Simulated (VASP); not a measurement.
## How biaxial strain in the (110) plane changes V

How do stress and energy of V follow biaxial strain in the (110) plane?

Calculated with VASP 6.6.1; PBEsol, no spin polarisation; plane waves and PAW (V_sv), in the first sound run; inputs show where later runs differ.

## 1. Starting point

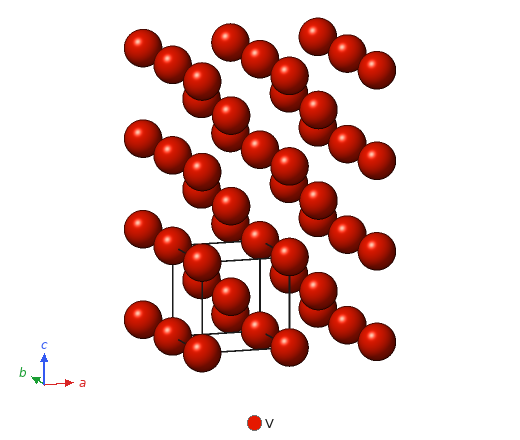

The starting structure, seen slightly off an axis (vanadium red). 2×2×3 cells are drawn. This picture shows the conventional cell, with its axes. Some periodic images of atoms are drawn too.

## 2. Relax the crystal, PBEsol

The series starts from the cell that this level prefers, so that zero strain is near zero stress.

This step took 2 runs in a row; the last is shown.

Level: PBEsol, no spin polarisation; plane waves and PAW (V_sv).

Input file INCAR:

```
SYSTEM = V
PREC = Accurate
ENCUT = 450
EDIFF = 1E-07
NELM = 120
ISMEAR = 1
SIGMA = 0.15
LREAL = .FALSE.
ALGO = Normal
GGA = PS
NBANDS = 12
LASPH = .TRUE.
LORBIT = 11
LWAVE = .FALSE.
LCHARG = .FALSE.
KPAR = 8
IBRION = 2
NSW = 40
ISIF = 3
EDIFFG = -0.005
POTIM = 0.4
```

Input file POSCAR:

```
V
1.0
   -1.4786221971      1.4786221971      1.4786221971
    1.4786221971     -1.4786221971      1.4786221971
    1.4786221971      1.4786221971     -1.4786221971
V
1
Direct
    0.0000000000      0.0000000000      0.0000000000
```

Input file KPOINTS:

```
Automatic mesh
0
Gamma
27 27 27
0 0 0
```

Potentials, in the order of the species: V_sv (PBE family, release 64).

Started as:

```
$ mpirun -np 8 vasp_std
```

Log:

```text
[banner, memory and clock lines left out]
running    8 mpi-ranks, on    1 nodes
[...]
|                                                                             |
|           W    W    AA    RRRRR   N    N  II  N    N   GGGG   !!!           |
|           W    W   A  A   R    R  NN   N  II  NN   N  G    G  !!!           |
|           W    W  A    A  R    R  N N  N  II  N N  N  G       !!!           |
|           W WW W  AAAAAA  RRRRR   N  N N  II  N  N N  G  GGG   !            |
|           WW  WW  A    A  R   R   N   NN  II  N   NN  G    G                |
|           W    W  A    A  R    R  N    N  II  N    N   GGGG   !!!           |
|                                                                             |
|     For optimal performance we recommend to set                             |
|       NCORE = 2 up to number-of-cores-per-socket                            |
|     NCORE specifies how many cores store one orbital (NPAR=cpu/NCORE).      |
|     This setting can greatly improve the performance of VASP for DFT.       |
[...]
DAV:   5    -0.963417359270E+01    0.11739E-06   -0.19186E-07 13260   0.621E-03    0.153E-03
DAV:   6    -0.963417338885E+01    0.20385E-06   -0.14330E-08  7032   0.193E-03    0.142E-04
DAV:   7    -0.963417341541E+01   -0.26560E-07   -0.94866E-10  6788   0.442E-04
   2 F= -.96341734E+01 E0= -.96342034E+01  d E =0.434816E-05
 trial-energy change:    0.000004  1 .order    0.000001   -0.000093    0.000095
 step:   0.4677(harm=  0.4955)  dis= 0.00000  next Energy=    -9.634199 (dE=-0.214E-04)
[...]
N       E                     dE             d eps       ncg     rms          rms(c)
DAV:   1    -0.963488627591E+01   -0.71289E-03   -0.10951E-02 13456   0.179E+00    0.298E-01
DAV:   2    -0.963420964560E+01    0.67663E-03   -0.16818E-03 13520   0.678E-01    0.591E-02
DAV:   3    -0.963420163032E+01    0.80153E-05   -0.86406E-06 14076   0.364E-02    0.331E-02
DAV:   4    -0.963419775446E+01    0.38759E-05   -0.58136E-06 14136   0.271E-02    0.192E-03
DAV:   5    -0.963419788934E+01   -0.13488E-06   -0.53628E-08  9436   0.340E-03    0.747E-04
DAV:   6    -0.963419797930E+01   -0.89964E-07   -0.67060E-09  6732   0.135E-03
   3 F= -.96341980E+01 E0= -.96342282E+01  d E =-.202157E-04
[...]
reached required accuracy - stopping structural energy minimisation
```

Wall time 30 s (8 MPI ranks of AMD EPYC 7R43, shared host); peak memory 1.2 GiB; 3.7 min of CPU time.

Lines that name or quote the potential files are left out of all logs, and their timing lines are given in words.

OUTCAR, selected parts (step 2):

```text
  Total       -0.0003176     -0.0003176     -0.0003176      0.0000000      0.0000000      0.0000000
  in kB       -0.0394131     -0.0394131     -0.0394131      0.0000000      0.0000000      0.0000000
  external PRESSURE =      -0.0394131 kB  Pullay stress =       0.0000000 kB

 POSITION                                       TOTAL-FORCE (eV/Angst)
 -----------------------------------------------------------------------------------
      0.00000      0.00000     -0.00000         0.000000     -0.000000      0.000000
 -----------------------------------------------------------------------------------
    total drift:                                0.000000     -0.000000      0.000000

  FREE ENERGIE OF THE ION-ELECTRON SYSTEM (eV)
  ---------------------------------------------------
  free  energy   TOTEN  =        -9.6341979793 eV

  energy  without entropy=       -9.6342886286  energy(sigma->0) =       -9.63422820

 reached required accuracy - stopping structural energy minimisation

[... 3 further parts left out ...]
[key lines of the parts left out:]
E-fermi :  10.0937
```

This run gave:

* energy(sigma→0) of the program: -9.6342 eV
* stress, compression positive: 0.00 along [110], 0.00 across it (mean), GPa
* volume: 12.911 Å³
* ionic steps: 3

## 3. Strain along the normal, PBEsol

One member in full: the plane is strained by 1.5 %, and the strain along the normal is moved by secant steps until the normal stress is under 0.012 GPa or five steps are spent; the atoms relax at each step.

This step took 3 runs, each at a new trial strain with the atoms of the one before; the last is shown.

Level: PBEsol, no spin polarisation; plane waves and PAW (V_sv).

INCAR: that of step 2 with these lines changed.

```diff
@@ -15,7 +15,7 @@
 LCHARG = .FALSE.
-KPAR = 8
-IBRION = 2
-NSW = 40
-ISIF = 3
-EDIFFG = -0.005
-POTIM = 0.4
+KPAR = 2
+IBRION = 1
+NSW = 25
+ISIF = 2
+EDIFFG = -0.004
+POTIM = 0.3
```

Input file POSCAR:

```
V
1.0
   -1.5000330970      1.5000330970      1.5000330970
    1.5000330970     -1.5000330970      1.5000330970
    1.4449204110      1.4449204110     -1.5000330970
V
1
Direct
    0.0000000000      0.0000000000      0.0000000000
```

KPOINTS is that of step 2.

Started as:

```
$ mpirun -np 2 vasp_std
```

Log:

```text
[banner, memory and clock lines left out]
running    2 mpi-ranks, on    1 nodes
[...]
[... a notice as in an earlier step ...]

 LDA part: xc-table for (Slater+PW92), standard interpolation
 POSCAR, INCAR and KPOINTS ok, starting setup
[...]
entering main loop
       N       E                     dE             d eps       ncg     rms          rms(c)
DAV:   1     0.810812421321E+02    0.81081E+02   -0.65310E+03 66308   0.108E+03
DAV:   2    -0.998512369965E+01   -0.91066E+02   -0.88301E+02 67204   0.310E+02
DAV:   3    -0.111291368788E+02   -0.11440E+01   -0.11410E+01 72628   0.406E+01
DAV:   4    -0.111345933274E+02   -0.54564E-02   -0.54564E-02 70768   0.297E+00
[...]
DAV:  11    -0.963182883305E+01    0.39147E-06   -0.11539E-06 68416   0.169E-02    0.390E-03
DAV:  12    -0.963182858546E+01    0.24759E-06   -0.22852E-07 67316   0.800E-03    0.267E-04
DAV:  13    -0.963182858486E+01    0.60049E-09   -0.11868E-09 33428   0.540E-04
   1 F= -.96318286E+01 E0= -.96318416E+01  d E =-.963183E+01
 BRION: g(F)=  0.830E-60 g(S)=  0.000E+00
 reached required accuracy - stopping structural energy minimisation
```

The job ended after 2.6 min (2 MPI ranks; peak memory 0.76 GiB).

From OUTCAR (step 3):

```text
  Total       -0.0519582     -0.0519582     -0.2469740      0.0520296      0.0000000      0.0000000
  in kB       -6.4011688     -6.4011688    -30.4267967      6.4099595      0.0000000      0.0000000
  external PRESSURE =     -14.4097114 kB  Pullay stress =       0.0000000 kB

 POSITION                                       TOTAL-FORCE (eV/Angst)
 -----------------------------------------------------------------------------------
      0.00000      0.00000      0.00000         0.000000      0.000000      0.000000
 -----------------------------------------------------------------------------------
    total drift:                                0.000000     -0.000000      0.000000

  FREE ENERGIE OF THE ION-ELECTRON SYSTEM (eV)
  ---------------------------------------------------
  free  energy   TOTEN  =        -9.6318285849 eV

  energy  without entropy=       -9.6318674843  energy(sigma->0) =       -9.63184155

[... 1 part as in an earlier step ...]

[... 3 further parts left out ...]
[key lines of the parts left out:]
E-fermi :  10.0039
```

Numbers from this step:

* energy(sigma→0) of the program: -9.6318 eV
* stress, compression positive: 0.00 along [110], -2.16 across it (mean), GPa
* ionic steps: 1

## 4. The table

The other members went through these steps as far as the tables show, with the same cutoff and, step by step, the same mesh; 26 runs are not shown. The session took 2.4 core hours (wall time by ranks) on a shared machine.

| in-plane strain (%) | strain along the normal (%) | in-plane stress, tension positive (GPa) | energy above the unstrained row (meV/atom) |
| --- | --- | --- | --- |
| -2.000 | 2.824 | -3.886 | 7.264 |
| -1.500 | 2.079 | -2.942 | 4.198 |
| -1.000 | 1.382 | -1.918 | 1.921 |
| -0.500 | 0.703 | ? | ? |
| 0 | -0.018 | 0.013 | 0.000 |
| 0.500 | -0.729 | 0.812 | 0.128 |
| 1.000 | -1.464 | 1.547 | 0.903 |
| 1.500 | -2.229 | 2.162 | 2.284 |
| 2.000 | -3.048 | 2.583 | 4.168 |

## 5. Stress from the known rows

A least-squares parabola through the 8 rows shown, with e the strain in %: stress = − 0.1654 e² + 1.660 e − 0.002593 (GPa), r.m.s. residual 0.066 GPa.

At e = -0.5 this predicts -0.874 GPa.

## 6. The withheld row

The calculation gives -0.896 GPa, so the prediction is 0.022 GPa too high, within twice the residual of the fit.

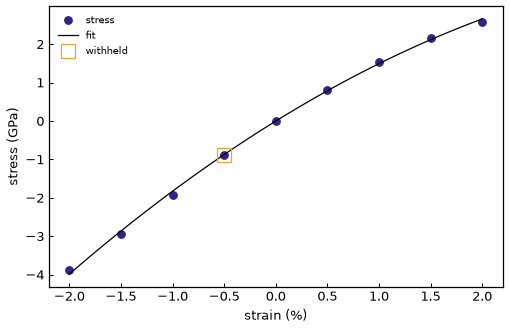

The rows, the fit and the withheld row.

Slopes at zero strain, from cubics through all rows: strain ratio -1.408, stress over strain 177 GPa.

## 7. Outcome

```json
{
 "error of the predicted stress": "0.022 GPa",
 "ratio of normal to in-plane strain": "-1.408",
 "biaxial modulus": "177 GPa"
}
```

**Reading.** As a check, the curvature of the energy gives 181 GPa for the same modulus (energy per volume = M × strain²), 2 % from the slope of the stress. The energy also has a linear term worth 0.27 GPa that the stress column lacks, a mark of the finite basis or of the smearing. These are static values: temperature and zero-point motion are left out. In a metal the slopes also depend on mesh and smearing, which were held through the series.

[Lines on the potential files, build, host, timing and source positions are cut from VASP's logs without a mark.]

[Logs are printed without paths, hosts, clocks, repeated set-up lines and the standing remarks that a program may print on its own settings, such as how far it seeks lower states.]

[Hosts, paths, dates, database ids (printed as entryN), source tags and the programs' standing remarks are cut or masked in the printed files.]

[In band tables of VASP the shares of atoms and orbitals are scaled to a sum of 1 inside the atoms' spheres.]
